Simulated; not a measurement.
# CH6GeO3: energies of removing a hydrogen from a Python script

The task is energies of removing a hydrogen, for CH6GeO3. SMILES: C[O][GeH]([OH])[OH].

Computed with an electronic-structure code, driven from Python. Level of theory: B3LYP/def2-TZVP.

## Step 1: The structure

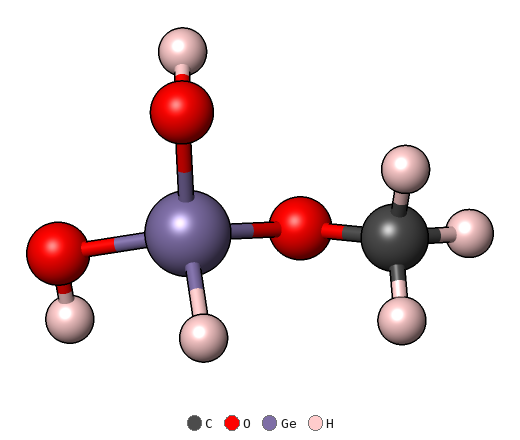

The starting structure, viewed from a chosen angle; carbon dark grey, oxygen red, germanium purple, hydrogen pink.

No structure file is read: the coordinates are typed or built in the script.

## Step 2: The code

bde_ch6geo3.py

```python
# -*- coding: utf-8 -*-
"""X-H bond energies of CH6GeO3 without relaxation."""

import dft as az


def energy(molecule, charge=0, unpaired=0):
    calc = molecule.calculation().basis(gaussian="def2-TZVP").functional("B3LYP")
    if charge:
        calc = calc.charge(charge)
    if unpaired:
        calc = calc.spin("collinear", total=unpaired)
    report = calc.run(threads=1).report
    if report["published_state_doubts"]:
        print("  doubts:", report["published_state_doubts"])
    return report["free_energy_ev"]

def without(molecule, index):
    rest = az.Crystal.molecule()
    for i, site in enumerate(molecule.cartesian_sites):
        if i != index:
            rest = rest.atom(site.symbol, site.position_ang)
    return rest

geometry_ang = [
    ("C", (-0.8219, 1.0304, 0.993)),
    ("O", (-0.6008, 0.8003, -0.3693)),
    ("Ge", (0.5932, -0.5165, -0.4377)),
    ("O", (1.2891, -0.6985, -2.1056)),
    ("O", (-0.1168, -2.0584, 0.103)),
    ("H", (-1.6262, 1.9016, 1.03)),
    ("H", (-1.2734, 0.1877, 1.4964)),
    ("H", (0.0785, 1.451, 1.5046)),
    ("H", (1.8279, -0.1545, 0.5399)),
    ("H", (1.6385, 0.1619, -2.2942)),
    ("H", (-0.9228, -2.1619, -0.4395)),
]
ch6geo3 = az.Crystal.molecule()
for symbol, xyz in geometry_ang:
    ch6geo3 = ch6geo3.atom(symbol, xyz)

whole = energy(ch6geo3, 0)
hydrogen = energy(az.Crystal.molecule().atom("H", (0, 0, 0)), 0, 1)
print(f"E(molecule) = {whole:.5f} eV, E(H) = {hydrogen:.5f} eV")
for index in [7, 8, 10]:
    radical = energy(without(ch6geo3, index), 0, 1)
    print(f"H{index}: homolysis {96.485332 * (radical + hydrogen - whole):.1f} kJ/mol")
```

## Step 3: The input behind the calls

The engine receives this input (first run):

```yaml
crystal:
  periodic: [false, false, false]
  atoms:
    - { symbol: C, position_ang: [-0.8219, 1.0304, 0.993] }
    - { symbol: O, position_ang: [-0.6008, 0.8003, -0.3693] }
    - { symbol: Ge, position_ang: [0.5932, -0.5165, -0.4377] }
    - { symbol: O, position_ang: [1.2891, -0.6985, -2.1056] }
    - { symbol: O, position_ang: [-0.1168, -2.0584, 0.103] }
    - { symbol: H, position_ang: [-1.6262, 1.9016, 1.03] }
    - { symbol: H, position_ang: [-1.2734, 0.1877, 1.4964] }
    - { symbol: H, position_ang: [0.0785, 1.451, 1.5046] }
    - { symbol: H, position_ang: [1.8279, -0.1545, 0.5399] }
    - { symbol: H, position_ang: [1.6385, 0.1619, -2.2942] }
    - { symbol: H, position_ang: [-0.9228, -2.1619, -0.4395] }
basis:
  gaussian:
    orbitals: def2-TZVP
hamiltonian:
  xc: b3lyp
```

## Step 4: The run

Started as:

```
python bde_ch6geo3.py
```

Log:

```text
E(molecule) = -63799.92684 eV, E(H) = -13.66431 eV
H7: homolysis 445.0 kJ/mol
H8: homolysis 359.0 kJ/mol
H10: homolysis 503.4 kJ/mol
```

It took 2.1 min on 1 thread of Arm Neoverse V1, shared host; peak memory 1 GiB.

## Step 5: Inputs of later runs

The engine's inputs for some of the other runs:

Run 2, against run 1:

```diff
@@ -4,11 +4 @@
-    - { symbol: C, position_ang: [-0.8219, 1.0304, 0.993] }
-    - { symbol: O, position_ang: [-0.6008, 0.8003, -0.3693] }
-    - { symbol: Ge, position_ang: [0.5932, -0.5165, -0.4377] }
-    - { symbol: O, position_ang: [1.2891, -0.6985, -2.1056] }
-    - { symbol: O, position_ang: [-0.1168, -2.0584, 0.103] }
-    - { symbol: H, position_ang: [-1.6262, 1.9016, 1.03] }
-    - { symbol: H, position_ang: [-1.2734, 0.1877, 1.4964] }
-    - { symbol: H, position_ang: [0.0785, 1.451, 1.5046] }
-    - { symbol: H, position_ang: [1.8279, -0.1545, 0.5399] }
-    - { symbol: H, position_ang: [1.6385, 0.1619, -2.2942] }
-    - { symbol: H, position_ang: [-0.9228, -2.1619, -0.4395] }
+    - { symbol: H, position_ang: [0.0, 0.0, 0.0] }
@@ -19,0 +10,3 @@
+magnetization:
+  spin_polarized: true
+  initial_magnetization: 1.0
```

Run 4, against run 1:

```diff
@@ -12 +11,0 @@
-    - { symbol: H, position_ang: [1.8279, -0.1545, 0.5399] }
@@ -19,0 +19,3 @@
+magnetization:
+  spin_polarized: true
+  initial_magnetization: 1.0
```

Run 5, against run 1:

```diff
@@ -14 +13,0 @@
-    - { symbol: H, position_ang: [-0.9228, -2.1619, -0.4395] }
@@ -19,0 +19,3 @@
+magnetization:
+  spin_polarized: true
+  initial_magnetization: 1.0
```

## Step 6: What the script built

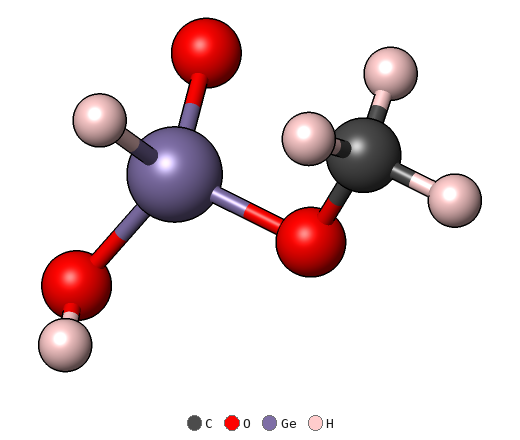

The system of run 5 as the script built it (10 atoms; carbon dark grey, oxygen red, germanium purple, hydrogen pink).

## Step 7: The engine's runs

One row for each of the 5 runs:

```tsv
run	system	unpaired or total moment	energy (eV)	<S²>	SCF cycles	CPU time (s)
1	CH6GeO3	not set	-63799.9268	0.00	17	10
2	H	1	-13.6643	0.75	8	0.06
3	CH5GeO3	1	-63781.6501	0.75	19	21
4	CH5GeO3	1	-63782.5412	0.75	21	22
5	CH5GeO3	1	-63781.0449	0.75	46	70
```

Totals carry meaning only in balanced differences at one level of theory.

## Step 8: Summary of results

| quantity | value |
| --- | --- |
| weakest bond to hydrogen among those tried (homolysis) | H8 (counted from 0), 359.0 kJ/mol |
| runs compared | 5 |

Atoms are numbered as in the script, from 0. The fragments aren't relaxed and zero-point energy is left out, so these aren't bond dissociation enthalpies. All 5 runs converged (8 to 46 cycles). Reading the output:
- The geometry is a force-field or estimated start, not a minimum of this method, and the basis set is short of its limit. All parts are taken at fixed geometry, without zero-point energy.
- b3lyp holds the VWN-RPA fit, as in Gaussian; the form of ORCA and Turbomole is b3lyp5.
